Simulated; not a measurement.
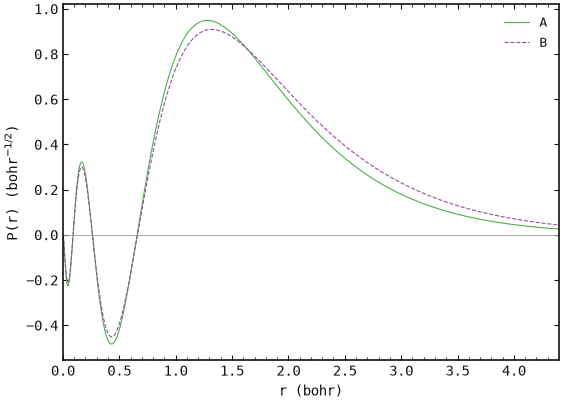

Er⁺ (Z = 68, 67 electrons) was computed in two configurations: [Xe] 4f11 6s2 (open shells shared over both j by 2j + 1); [Xe] 4f13 (open shells shared over both j by 2j + 1). Theory: Dirac Kohn-Sham, LDA (Slater exchange, Perdew-Wang correlation), spin-unpolarised, spherical densities, point nucleus (computed with the in-house radial solver).

The plot shows P(r) = r R(r) of the 5p3/2 orbital in both runs (large components where relativistic).

Which curve belongs to which run?

Answer. A is [Xe] 4f11 6s2 (open shells shared over both j by 2j + 1) (⟨r⟩ = 1.48 bohr, eigenvalue −36.9 eV); B is [Xe] 4f13 (open shells shared over both j by 2j + 1) (⟨r⟩ = 1.57 bohr, eigenvalue −27.5 eV). The orbital is smaller where the other electrons screen the nucleus less.

Of two timed runs behind this, the shorter needed 0.15 s of wall time and the longer 0.23 s, on one thread (processor not recorded).
